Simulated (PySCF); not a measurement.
BSi3H8O3: geometry relaxation

System: BSi3H8O3, multiplicity 2, SMILES OB(O)O[Si]([SiH3])[SiH3].
Method: PBE0-D3(BJ)/def2-SVP geometry optimisation, gas phase (PySCF 2.14.0).

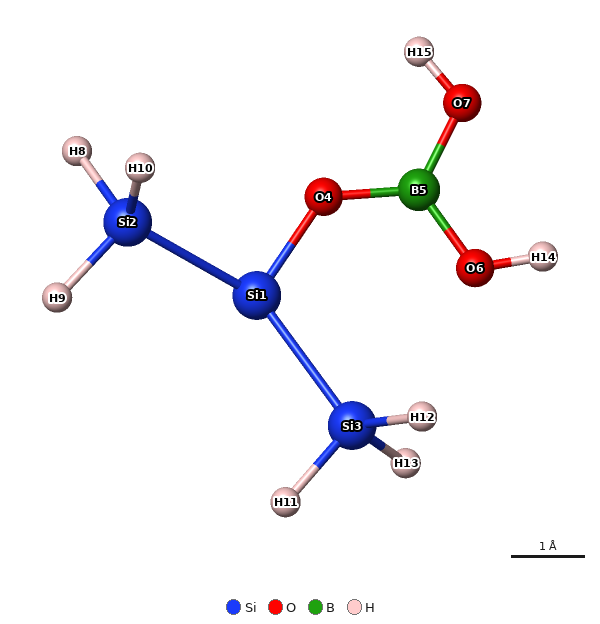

Figure 1. The input geometry (ball-and-stick view, seen at a tilt; atoms are numbered from 1 in the order of the input).

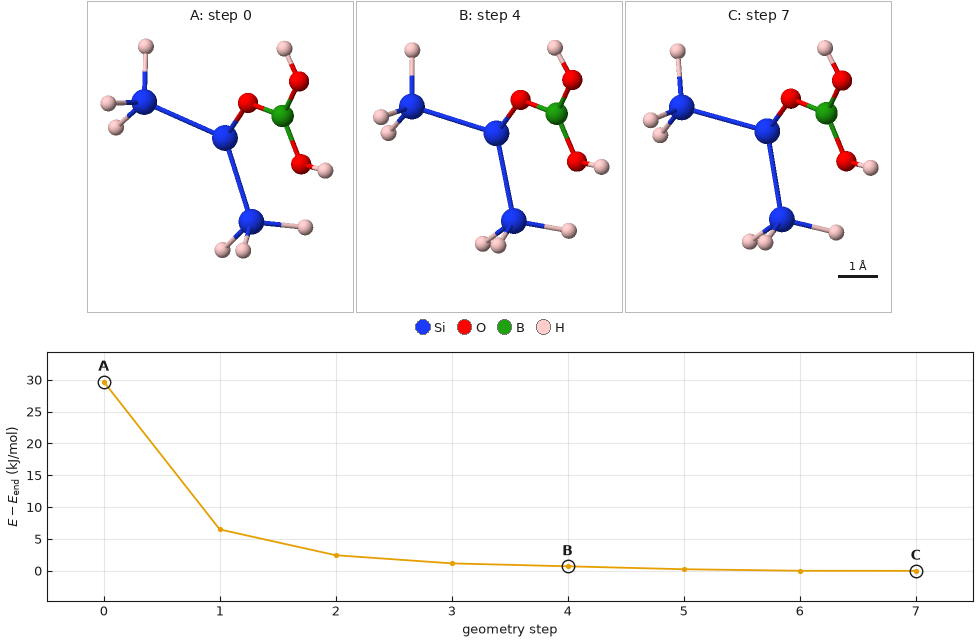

Figure 2. Frames of the relaxation (ball-and-stick view, seen at a tilt) above the curves, on which the letters mark them (steps are counted from 0).

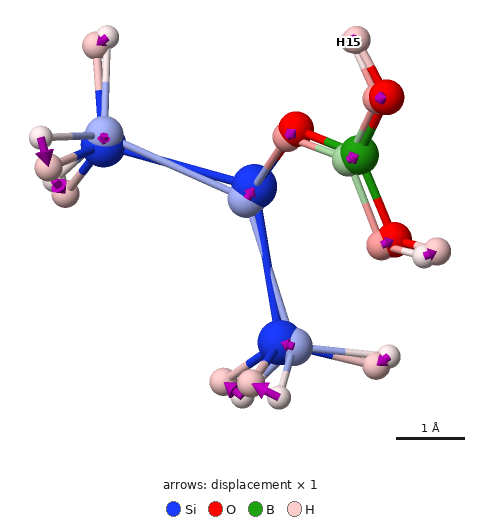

Figure 3. Start (faint) and end (solid) with the displacements as pink arrows, at true length (ball-and-stick view, seen at a tilt). The two geometries are laid on each other by the best rigid fit. H12 moves most after the best rigid fit: 0.47 Å. By element the largest moves are H 0.47 Å, Si 0.21 Å, O 0.20 Å, B 0.20 Å. Among the contacts that change: O4–B5 1.325 → 1.367 Å, Si1–Si3 2.310 → 2.345 Å, Si3–H13 1.463 → 1.492 Å, Si2–H9 1.469 → 1.496 Å. Among the angles that change: Si2–Si1–Si3 131.6° → 115.2°, Si1–Si2–H10 121.9° → 112.3°, Si2–Si1–O4 98.3° → 107.1°. The energy falls by 29.7 kJ/mol in 7 geometry steps. The largest force component goes from 1.8 to 0.01 eV/Å. (Atoms are counted from 1 in the order of the input.)

The input that produced these results follows, with the program's output.

**Input file**
```
{"job": {"xc": "PBE0", "basis": "def2-SVP", "d3": "d3bj", "grid": 2, "kind": "geom", "shake": 0.01}, "charge": 0, "multiplicity": 2}
Si    -0.556273     0.619726    -0.551769
Si    -0.513454     2.710033     0.455126
Si    -1.880582    -1.235525    -0.177987
O      1.066993     0.244790    -0.396902
B      1.625253    -0.949647    -0.269332
O      0.849834    -2.057932    -0.151046
O      2.992771    -1.082559    -0.214184
H      0.354001     3.677693    -0.282424
H     -1.877482     3.255144     0.431639
H     -0.080811     2.893753     1.870048
H     -3.262072    -0.744847    -0.125236
H     -1.710039    -2.031156     1.065588
H     -1.818785    -2.175866    -1.297256
H      1.330252    -2.873762    -0.044722
H      3.469469    -0.275215    -0.296872
```

The first line tells a small driver script what to run in PySCF; the rest is the geometry in Å.

Launch command:
```bash
OMP_NUM_THREADS=1 python <driver script> task.json out
```

**Output**
```
step   0  E = -1122.86182736  max force = 0.035969
step   1  E = -1122.87066172  max force = 0.009323
step   2  E = -1122.87220513  max force = 0.005613
step   3  E = -1122.87269223  max force = 0.002354
step   4  E = -1122.87286690  max force = 0.001909
step   5  E = -1122.87304331  max force = 0.002855
step   6  E = -1122.87313442  max force = 0.000482
step   7  E = -1122.87313817  max force = 0.000196
optimisation converged
```

**Trajectory as extended XYZ (Å, eV, eV/Å), 8 frames, from step=0 to step=7**
```
15
Properties=species:S:1:pos:R:3:forces:R:3 step=0 energy=-30554.62663
Si   -0.5563    0.6197   -0.5518   -0.0258   0.5021  -0.0166
Si   -0.5134    2.7100    0.4551   -0.2111   0.4893   0.1953
Si   -1.8806   -1.2355   -0.1780   -0.1905  -0.2669   0.5165
O     1.0670    0.2448   -0.3969   -0.1172   1.0957  -0.3471
B     1.6253   -0.9496   -0.2693    1.8496  -1.1612   0.3080
O     0.8498   -2.0579   -0.1510   -0.5084   0.1204  -0.1137
O     2.9928   -1.0826   -0.2142   -0.8919  -1.2480   0.0758
H     0.3540    3.6777   -0.2824    0.0681  -0.1857  -0.2747
H    -1.8775    3.2551    0.4316   -0.5471   0.2168  -0.1071
H    -0.0808    2.8937    1.8700    0.1391  -0.4150   0.2019
H    -3.2621   -0.7449   -0.1252   -0.6039   0.3420  -0.0531
H    -1.7100   -2.0312    1.0656    0.1852   0.0739   0.2316
H    -1.8188   -2.1759   -1.2973    0.1341  -0.2441  -0.5485
H     1.3302   -2.8738   -0.0447    0.3039  -0.3681   0.0432
H     3.4695   -0.2752   -0.2969    0.4159   1.0487  -0.1114
15
Properties=species:S:1:pos:R:3:forces:R:3 step=1 energy=-30554.86703
Si   -0.5171    0.6304   -0.5800    0.4794   0.0507   0.0410
Si   -0.5865    2.7103    0.4607   -0.2026   0.2840   0.1335
Si   -1.9226   -1.1718   -0.1472   -0.2166  -0.1105   0.1956
O     1.1231    0.2226   -0.4192   -0.0566   0.0899  -0.1469
B     1.7141   -0.9971   -0.2873    0.0695  -0.0801   0.1079
O     0.9243   -2.1042   -0.1837   -0.1221  -0.0376  -0.0499
O     3.0656   -1.1293   -0.2285    0.0691  -0.1802  -0.0109
H     0.3050    3.6645   -0.2666    0.0449  -0.0748  -0.0973
H    -1.9724    3.2475    0.3985   -0.1798   0.0414  -0.0724
H    -0.1825    2.7756    1.9001    0.0772  -0.2092   0.0412
H    -3.3029   -0.6130   -0.1314   -0.1807   0.1402  -0.0334
H    -1.7447   -1.8938    1.1455    0.1200   0.0432   0.0894
H    -1.8606   -2.1495   -1.2584    0.0626  -0.1019  -0.1832
H     1.4158   -2.9235   -0.0792    0.0576   0.0040  -0.0010
H     3.5306   -0.2938   -0.3084   -0.0221   0.1407  -0.0138
15
Properties=species:S:1:pos:R:3:forces:R:3 step=2 energy=-30554.90903
Si   -0.4860    0.6264   -0.5626    0.2886  -0.0425  -0.0176
Si   -0.6218    2.7175    0.4567   -0.1582   0.1562   0.0806
Si   -1.9418   -1.1453   -0.1068   -0.1680  -0.0323   0.0032
O     1.1512    0.2085   -0.3978   -0.1012   0.0510   0.0005
B     1.7399   -1.0180   -0.2932    0.0046  -0.0992  -0.1080
O     0.9552   -2.1349   -0.2756   -0.0701   0.0426   0.0317
O     3.0922   -1.1463   -0.2210    0.0560  -0.0409   0.0364
H     0.3028    3.6481   -0.2632   -0.0022  -0.0262  -0.0178
H    -2.0178    3.2494    0.3449    0.0285  -0.0341  -0.0257
H    -0.2366    2.7359    1.9058    0.0116  -0.0841  -0.0152
H    -3.3193   -0.5487   -0.1387    0.0309   0.0137  -0.0001
H    -1.7680   -1.8116    1.2207    0.0609   0.0282   0.0070
H    -1.8583   -2.1606   -1.1982    0.0018   0.0153   0.0171
H     1.4592   -2.9504   -0.2020    0.0310   0.0079   0.0079
H     3.5380   -0.2952   -0.2542   -0.0142   0.0445   0.0002
15
Properties=species:S:1:pos:R:3:forces:R:3 step=3 energy=-30554.92228
Si   -0.4494    0.6302   -0.5844    0.0571  -0.0351  -0.0756
Si   -0.6546    2.7081    0.4587   -0.0281  -0.0203   0.0067
Si   -1.9375   -1.1169   -0.1044   -0.0150   0.0441  -0.0194
O     1.1830    0.2060   -0.4234    0.0162   0.0457  -0.0302
B     1.7596   -1.0281   -0.3175   -0.0897   0.0061   0.1211
O     0.9495   -2.1255   -0.2686    0.0754  -0.0392  -0.0322
O     3.1110   -1.1705   -0.2290   -0.0369   0.0303  -0.0448
H     0.2789    3.6518   -0.2314   -0.0199   0.0285   0.0317
H    -2.0590    3.2111    0.3194    0.0530  -0.0292   0.0071
H    -0.2876    2.6575    1.9115   -0.0194   0.0206  -0.0099
H    -3.3032   -0.4896   -0.1318    0.0549  -0.0329   0.0128
H    -1.7301   -1.7468    1.2375   -0.0084   0.0043  -0.0230
H    -1.8706   -2.1521   -1.1802   -0.0311   0.0198   0.0552
H     1.4453   -2.9442   -0.1738   -0.0086  -0.0234  -0.0001
H     3.5539   -0.3165   -0.2679    0.0004  -0.0193   0.0005
15
Properties=species:S:1:pos:R:3:forces:R:3 step=4 energy=-30554.92703
Si   -0.4270    0.6315   -0.6082   -0.0398  -0.0001  -0.0794
Si   -0.6696    2.6981    0.4555    0.0403  -0.0848  -0.0236
Si   -1.9404   -1.0882   -0.1030    0.0478   0.0576  -0.0051
O     1.1988    0.1977   -0.4336   -0.0605  -0.0859   0.0286
B     1.7644   -1.0416   -0.3149    0.0679  -0.0501   0.0026
O     0.9741   -2.1538   -0.2709   -0.0388   0.0982  -0.0067
O     3.1169   -1.1753   -0.2338    0.0386   0.0441   0.0015
H     0.2621    3.6676   -0.1991   -0.0140   0.0361   0.0364
H    -2.0766    3.1772    0.2948    0.0013  -0.0052   0.0097
H    -0.3314    2.6152    1.9128   -0.0171   0.0439   0.0073
H    -3.2921   -0.4371   -0.1242    0.0144  -0.0178   0.0117
H    -1.7214   -1.6932    1.2475   -0.0176  -0.0131  -0.0082
H    -1.9045   -2.1435   -1.1573   -0.0215  -0.0087   0.0257
H     1.4853   -2.9634   -0.1744   -0.0084   0.0219  -0.0029
H     3.5505   -0.3165   -0.2766    0.0075  -0.0361   0.0023
15
Properties=species:S:1:pos:R:3:forces:R:3 step=5 energy=-30554.93183
Si   -0.4021    0.6338   -0.6384   -0.0449   0.0271  -0.0464
Si   -0.6829    2.6856    0.4492    0.0553  -0.0780  -0.0298
Si   -1.9225   -1.0684   -0.0987    0.0614   0.0377   0.0025
O     1.2197    0.1973   -0.4457    0.0321  -0.0211   0.0721
B     1.7766   -1.0447   -0.3134    0.0148   0.0175  -0.1468
O     0.9615   -2.1381   -0.2866    0.0377  -0.0176   0.0507
O     3.1276   -1.1977   -0.2315   -0.0429   0.0242   0.0440
H     0.2314    3.6967   -0.1647   -0.0023   0.0226   0.0229
H    -2.0967    3.1316    0.2727   -0.0407   0.0110   0.0017
H    -0.3760    2.5870    1.9121   -0.0047   0.0300   0.0148
H    -3.2660   -0.4061   -0.1096   -0.0316   0.0055   0.0081
H    -1.6914   -1.6500    1.2590   -0.0102  -0.0150   0.0114
H    -1.9185   -2.1468   -1.1274   -0.0132  -0.0228  -0.0074
H     1.4535   -2.9594   -0.1894   -0.0181  -0.0023   0.0005
H     3.5748   -0.3462   -0.2730    0.0073  -0.0187   0.0018
15
Properties=species:S:1:pos:R:3:forces:R:3 step=6 energy=-30554.93431
Si   -0.3888    0.6370   -0.6685   -0.0021   0.0244  -0.0051
Si   -0.6881    2.6733    0.4439    0.0043  -0.0148  -0.0086
Si   -1.9124   -1.0521   -0.0997    0.0106  -0.0031   0.0123
O     1.2310    0.1954   -0.4655    0.0155  -0.0160   0.0061
B     1.7828   -1.0484   -0.3293    0.0119   0.0248   0.0064
O     0.9637   -2.1380   -0.2912    0.0057  -0.0219  -0.0036
O     3.1311   -1.2057   -0.2231   -0.0206  -0.0015  -0.0035
H     0.2097    3.7190   -0.1360    0.0045  -0.0002   0.0028
H    -2.1095    3.0987    0.2621   -0.0179   0.0035  -0.0035
H    -0.4014    2.5662    1.9109    0.0044   0.0016   0.0028
H    -3.2524   -0.3807   -0.0942   -0.0185   0.0076   0.0002
H    -1.6707   -1.6232    1.2614    0.0025  -0.0020   0.0055
H    -1.9403   -2.1463   -1.1122    0.0014  -0.0065  -0.0107
H     1.4484   -2.9617   -0.1800   -0.0056   0.0033  -0.0008
H     3.5860   -0.3587   -0.2639    0.0040   0.0009  -0.0004
15
Properties=species:S:1:pos:R:3:forces:R:3 step=7 energy=-30554.93441
Si   -0.3862    0.6379   -0.6698   -0.0006   0.0084  -0.0032
Si   -0.6910    2.6730    0.4418   -0.0033  -0.0009  -0.0034
Si   -1.9105   -1.0497   -0.0959   -0.0013  -0.0044   0.0039
O     1.2330    0.1951   -0.4633    0.0046  -0.0079   0.0077
B     1.7838   -1.0494   -0.3305    0.0038   0.0101  -0.0018
O     0.9648   -2.1397   -0.3028   -0.0006  -0.0060  -0.0011
O     3.1312   -1.2078   -0.2191   -0.0041  -0.0003  -0.0006
H     0.2068    3.7210   -0.1341    0.0018  -0.0002   0.0007
H    -2.1137    3.0955    0.2560   -0.0017  -0.0007  -0.0014
H    -0.4076    2.5661    1.9097    0.0013   0.0004   0.0004
H    -3.2513   -0.3779   -0.0899   -0.0026   0.0000   0.0012
H    -1.6665   -1.6178    1.2663    0.0021   0.0001   0.0001
H    -1.9399   -2.1465   -1.1063   -0.0001   0.0006  -0.0031
H     1.4487   -2.9640   -0.1938   -0.0005   0.0008   0.0004
H     3.5874   -0.3611   -0.2536    0.0014  -0.0002   0.0000
```

**Results in brief**

| quantity | value |
| --- | --- |
| outcome | converged |
| total energy | −1122.873138 hartree |
| ⟨S²⟩ | 0.754 |
| dipole moment | 1.45 D |
| point group | C1 |
| hardware | 1 CPU thread, shared host |
| wall time | 3.4 min |
| peak memory | 0.77 GiB |

Hardware: one thread of Arm Neoverse V1. The machine was shared with other jobs.
